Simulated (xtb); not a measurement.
**Calculation of the molecule and its ions, with input and output: CH₄Cl₂Ge**

CH₄Cl₂Ge, SMILES Cl[CH](Cl)[GeH3], computed with GFN1-xTB (xtb 6.7.1 later snapshot).

The geometry was optimised with GFN2-xTB.

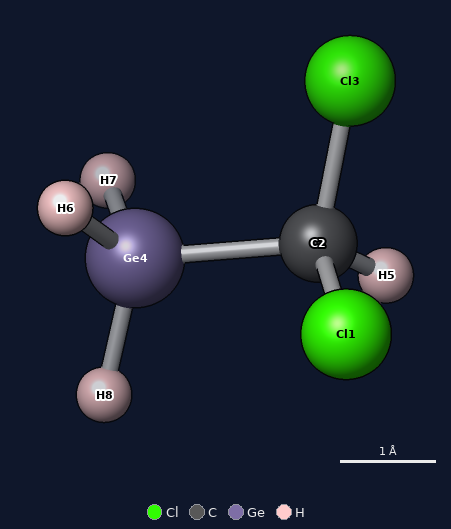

Fig. 1: The structure (ball-and-stick view, seen at a tilt; atoms are numbered from 1 in the order of the input). Sticks mark near contacts.

## Input file (mol.xyz)
```
8

Cl     0.91059800    -0.68764200     1.90372000
C      0.91841400    -0.26511100     0.18441200
Cl     1.85950700     1.20968400    -0.08511800
Ge    -0.95343900     0.12838100    -0.33219900
H      1.42766800    -1.06993000    -0.34014900
H     -1.39852900     1.25660300     0.52559400
H     -0.98021300     0.51394700    -1.77356400
H     -1.78399500    -1.08593200    -0.08268500
```

## File .CHRG
```
0
```

## File .UHF
```
0
```

Machine: 1 thread of Arm Neoverse V1, 24 GiB of memory available, shared host.

Launched with:
```bash
xtb mol.xyz --acc 1 --vipea --gfn 2 | tee out.txt
```

## What the program printed
```
* xtb version 6.7.1
   ID    Z sym.   atoms
    1   17 Cl     1, 3
    2    6 C      2
    3   32 Ge     4
    4    1 H      5-8

           -------------------------------------------------
          |                Calculation Setup                |
           -------------------------------------------------

          program call               : xtb mol.xyz --acc 1 --vipea --gfn 2
          coordinate file            : mol.xyz
          omp threads                :                     1

           -------------------------------------------------
          |                 G F N 1 - x T B                 |
           -------------------------------------------------

      * Hamiltonian:
        H0-scaling (s, p, d)           1.850000    2.250000    2.000000
        zeta-weighting                 0.000000
      * Dispersion:
        s8                             2.400000
        a1                             0.630000
        a2                             5.000000
        s9                             0.000000
      * Repulsion:
        kExp                           1.500000
        rExp                           1.000000
      * Coulomb:
        alpha                          2.000000
        third order                    atomic
        anisotropic                    false
      * Halogen bond correction:
        rad-scale                      1.300000
        damping                        0.440000

          ...................................................
          :                      SETUP                      :
          :.................................................:
          :  # basis functions                  42          :
          :  # atomic orbitals                  39          :
          :  # shells                           19          :
          :  # electrons                        26          :
          :  # halogen bonds                     0          :
          :  max. iterations                   250          :
          :  Hamiltonian                  GFN1-xTB          :
          :  restarted?                      false          :
          :  GBSA solvation                  false          :
          :  PC potential                    false          :
          :  electronic temp.          300.0000000     K    :
          :  accuracy                    1.0000000          :
          :  -> integral cutoff          0.2500000E+02      :
          :  -> integral neglect         0.1000000E-07      :
          :  -> SCF convergence          0.1000000E-05 Eh   :
          :  -> wf. convergence          0.2000000E-04 e    :
          :  Broyden damping             0.4000000          :
          :  net charge                          0          :
          :  unpaired electrons                  0          :
          ...................................................

 iter      E             dE          RMSdq      gap      omega  full diag
   1    -14.3912419 -0.143912E+02  0.535E+00    5.70       0.0  T
   2    -14.4677637 -0.765218E-01  0.328E+00    4.62       1.0  T
   3    -14.4718447 -0.408098E-02  0.174E+00    5.38       1.0  T
   4    -14.4822509 -0.104062E-01  0.447E-01    5.01       1.0  T
   5    -14.4856453 -0.339447E-02  0.108E-01    5.19       1.0  T
   6    -14.4856693 -0.239104E-04  0.232E-02    5.19       1.5  T
   7    -14.4856690  0.218088E-06  0.724E-03    5.19       4.9  T
   8    -14.4856696 -0.613555E-06  0.905E-04    5.19      39.1  T
   9    -14.4856696  0.258117E-09  0.527E-04    5.19      67.1  T
  10    -14.4856696 -0.191740E-08  0.105E-04    5.19     335.7  T
  11    -14.4856696 -0.289031E-10  0.231E-05    5.19    1530.7  T

   *** convergence criteria satisfied after 11 iterations ***

         #    Occupation            Energy/Eh            Energy/eV
      -------------------------------------------------------------
         1        2.0000           -0.9311696             -25.3384
       ...           ...                  ...                  ...
         7        2.0000           -0.5260892             -14.3156
         8        2.0000           -0.4916649             -13.3789
         9        2.0000           -0.4886793             -13.2976
        10        2.0000           -0.4814498             -13.1009
        11        2.0000           -0.4769193             -12.9776
        12        2.0000           -0.4708622             -12.8128
        13        2.0000           -0.4375775             -11.9071 (HOMO)
        14                         -0.2469642              -6.7202 (LUMO)
        15                         -0.2278930              -6.2013
        16                         -0.2169436              -5.9033
        17                         -0.2010546              -5.4710
        18                         -0.1981546              -5.3921
       ...                                ...                  ...
        39                          0.5143729              13.9968
      -------------------------------------------------------------
                  HL-Gap            0.1906133 Eh            5.1869 eV
             Fermi-level           -0.3422709 Eh           -9.3137 eV

 SCC (total)                   0 d,  0 h,  0 min,  0.008 sec
 SCC setup                      ...        0 min,  0.000 sec (  0.862%)
 Dispersion                     ...        0 min,  0.000 sec (  0.378%)
 classical contributions        ...        0 min,  0.000 sec (  0.089%)
 integral evaluation            ...        0 min,  0.002 sec ( 22.347%)
 iterations                     ...        0 min,  0.003 sec ( 38.246%)
 molecular gradient             ...        0 min,  0.003 sec ( 36.182%)
 printout                       ...        0 min,  0.000 sec (  1.739%)

         :::::::::::::::::::::::::::::::::::::::::::::::::::::
         ::                     SUMMARY                     ::
         :::::::::::::::::::::::::::::::::::::::::::::::::::::
         :: total energy             -14.428569661137 Eh    ::
         :: gradient norm              0.010605505623 Eh/a0 ::
         :: HOMO-LUMO gap              5.186852748624 eV    ::
         ::.................................................::
         :: SCC energy               -14.485669648442 Eh    ::
         :: -> electrostatic           0.019323176468 Eh    ::
         :: repulsion energy           0.060253379197 Eh    ::
         :: dispersion energy         -0.003153391892 Eh    ::
         :: halogen bond corr.         0.000000000000 Eh    ::
         :: add. restraining           0.000000000000 Eh    ::
         :: total charge               0.000000000000 e     ::
         :::::::::::::::::::::::::::::::::::::::::::::::::::::

           -------------------------------------------------
          |        vertical delta SCC IP calculation        |
           -------------------------------------------------

 iter      E             dE          RMSdq      gap      omega  full diag
   1    -13.9376985 -0.139377E+02  0.158E+00    5.19       0.0  T
   2    -13.9491655 -0.114670E-01  0.167E+00    5.04       1.0  T
   3    -13.9520291 -0.286356E-02  0.117E+00    5.04       1.0  T
   4    -13.9528166 -0.787560E-03  0.223E-01    4.92       1.0  T
   5    -13.9527264  0.901773E-04  0.101E-01    4.94       1.0  T
   6    -13.9529290 -0.202589E-03  0.404E-02    4.93       1.0  T
   7    -13.9529323 -0.330655E-05  0.302E-02    4.93       1.2  T
   8    -13.9529381 -0.578680E-05  0.352E-03    4.93      10.0  T
   9    -13.9529382 -0.411935E-07  0.582E-04    4.93      60.8  T
  10    -13.9529382 -0.257714E-09  0.473E-04    4.93      74.8  T
  11    -13.9529382 -0.117913E-08  0.105E-04    4.93     336.4  T
  12    -13.9529382 -0.623199E-10  0.262E-05    4.93    1348.1  T
     SCC iter.                  ...        0 min,  0.003 sec
     gradient                   ...        0 min,  0.003 sec
------------------------------------------------------------------------
empirical IP shift (eV):    4.8455
delta SCC IP (eV):    9.6509
------------------------------------------------------------------------
           -------------------------------------------------
          |        vertical delta SCC EA calculation        |
           -------------------------------------------------

 iter      E             dE          RMSdq      gap      omega  full diag
   1    -14.5522811 -0.145523E+02  0.252E+00    0.77       0.0  T
   2    -14.6224103 -0.701292E-01  0.243E+00    0.86       1.0  T
   3    -14.6239447 -0.153443E-02  0.197E+00    0.70       1.0  T
   4    -14.5705281  0.534166E-01  0.180E+00    0.97       1.0  T
   5    -14.6269195 -0.563914E-01  0.520E-01    0.86       1.0  T
   6    -14.6275768 -0.657361E-03  0.326E-01    0.76       1.0  T
   7    -14.6277717 -0.194820E-03  0.101E-01    0.78       1.0  T
   8    -14.6278012 -0.294939E-04  0.694E-02    0.78       1.0  T
   9    -14.6278421 -0.409095E-04  0.278E-02    0.80       1.3  T
  10    -14.6278541 -0.120030E-04  0.762E-03    0.79       4.6  T
  11    -14.6278543 -0.206049E-06  0.410E-03    0.79       8.6  T
  12    -14.6278545 -0.176440E-06  0.519E-04    0.79      68.1  T
  13    -14.6278545 -0.171950E-08  0.375E-04    0.79      94.2  T
  14    -14.6278545 -0.171848E-08  0.174E-04    0.79     202.9  T
  15    -14.6278545 -0.463954E-09  0.137E-05    0.79    2574.5  T
     SCC iter.                  ...        0 min,  0.004 sec
     gradient                   ...        0 min,  0.003 sec
------------------------------------------------------------------------
empirical EA shift (eV):    4.8455
delta SCC EA (eV):   -0.9765
------------------------------------------------------------------------
           -------------------------------------------------
          |                Property Printout                |
           -------------------------------------------------

    * Orbital Energies and Occupations

         #    Occupation            Energy/Eh            Energy/eV
      -------------------------------------------------------------
         1        2.0000           -0.7188676             -19.5614
         2        2.0000           -0.7180456             -19.5390
         3        2.0000           -0.4660857             -12.6828
         4        2.0000           -0.4384295             -11.9303
         5        2.0000           -0.3769238             -10.2566
         6        2.0000           -0.3680688             -10.0157
         7        2.0000           -0.3423896              -9.3169
         8        2.0000           -0.3210804              -8.7370
         9        2.0000           -0.3171323              -8.6296
        10        2.0000           -0.3024685              -8.2306
        11        2.0000           -0.2928312              -7.9683
        12        2.0000           -0.2908594              -7.9147
        13        2.0000           -0.2529638              -6.8835
        14        1.0000           -0.0415157              -1.1297 (HOMO)
        15        0.0000           -0.0123716              -0.3366 (LUMO)
        16                         -0.0069403              -0.1889
        17                          0.0030556               0.0831
        18                          0.0033737               0.0918
        19                          0.0396316               1.0784
        20                          0.0745417               2.0284
        21                          0.0883227               2.4034
        22                          0.0950542               2.5866
        23                          0.1033083               2.8112
        24                          0.1288837               3.5071
        25                          0.1419183               3.8618
       ...                                ...                  ...
        39                          0.6990410              19.0219
      -------------------------------------------------------------
                  HL-Gap            0.0291441 Eh            0.7931 eV
             Fermi-level           -0.0870925 Eh           -2.3699 eV

  Mulliken/CM5 charges         n(s)   n(p)   n(d)
     1     -0.33129 -0.33439   1.937  5.326  0.069
     2      0.15123  0.11105   1.194  2.654  0.000
     3     -0.33135 -0.33445   1.937  5.326  0.069
     4     -0.28286 -0.49776   1.291  2.469  0.523
     5     -0.05387  0.00597   1.054  0.000  0.000
     6     -0.04065  0.02753   1.041  0.000  0.000
     7     -0.05561  0.01101   1.056  0.000  0.000
     8     -0.05560  0.01105   1.056  0.000  0.000

Wiberg/Mayer (AO) data.
largest (>0.10) Wiberg bond orders for each atom

 ---------------------------------------------------------------------------
     #   Z sym  total        # sym  WBO       # sym  WBO       # sym  WBO
 ---------------------------------------------------------------------------
     1  17      1.197 --     2      0.816     4      0.262
     2   6      3.788 --     4      1.109     5      0.999     3      0.816
                             1      0.816
     3  17      1.197 --     2      0.816     4      0.262
     4  32      4.543 --     2      1.109     7      0.949     8      0.949
                             6      0.946     1      0.262     3      0.262
     5   1      1.149 --     2      0.999
     6   1      1.002 --     4      0.946
     7   1      0.998 --     4      0.949
     8   1      0.998 --     4      0.949
 ---------------------------------------------------------------------------

Topologies differ in total number of bonds
Writing topology from bond orders to xtbtopo.mol

 dipole moment from electron density (au)
     X       Y       Z
  -1.0502  -0.4822  -0.9616  total (Debye):    3.821

           -------------------------------------------------
          | TOTAL ENERGY              -14.570754472296 Eh   |
          | GRADIENT NORM               0.103158028684 Eh/α |
          | HOMO-LUMO GAP               0.793051690194 eV   |
           -------------------------------------------------

------------------------------------------------------------------------
------------------------------------------------------------------------
 total:
 *  cpu-time:     0 d,  0 h,  0 min,  0.031 sec
 * ratio c/w:     0.974 speedup
 SCF:
 *  cpu-time:     0 d,  0 h,  0 min,  0.025 sec
 * ratio c/w:     0.969 speedup
```

## Standard error
```
normal termination of xtb
```

## Key numbers

- outcome: converged
- electrons treated: 26
- total energy: −14.428570 hartree
- dispersion energy: −0.003153 hartree
- basis functions: 42
- peak memory: 0.073 GiB

## Remarks

Settings noted for this run: method = gfn2-xtb; task = vipea; x = {"accuracy": 1}; geo = {"prev": "A"}.
